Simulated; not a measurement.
```xyz
4
charge 0, multiplicity 1
Si   -0.0952    0.0370   -0.1022
Si    0.2521   -2.1384   -0.2087
Cl    0.8384    1.2470    1.2682
H    -0.9953    0.8544   -0.9573
```

Work out the structure from the coordinates.

It has 4 atoms: 1 chlorine, 1 hydrogen and 2 silicon (ClHSi₂). This geometry has Cs symmetry. All atoms lie on one plane. Coordination: 1 Si trigonal planar.

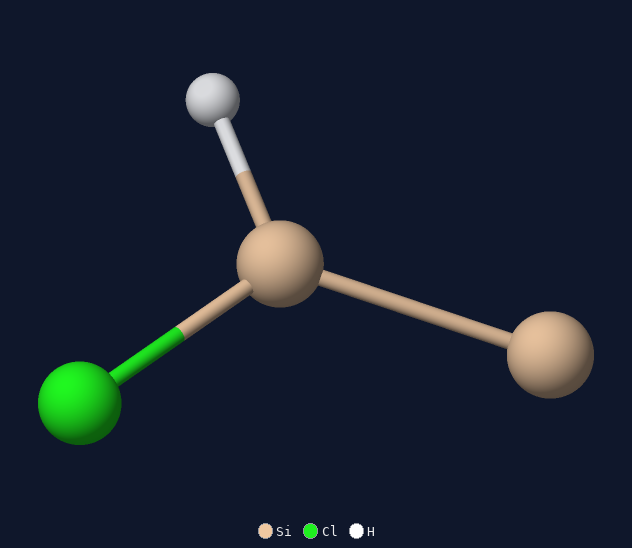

Source: calculation with the program.

Timing: the PBE-D4/def2-TZVPP run behind this (4 atoms in its input) took 1.4 s on 2 threads of Arm Neoverse V2. The host was shared, and the program was a development build.
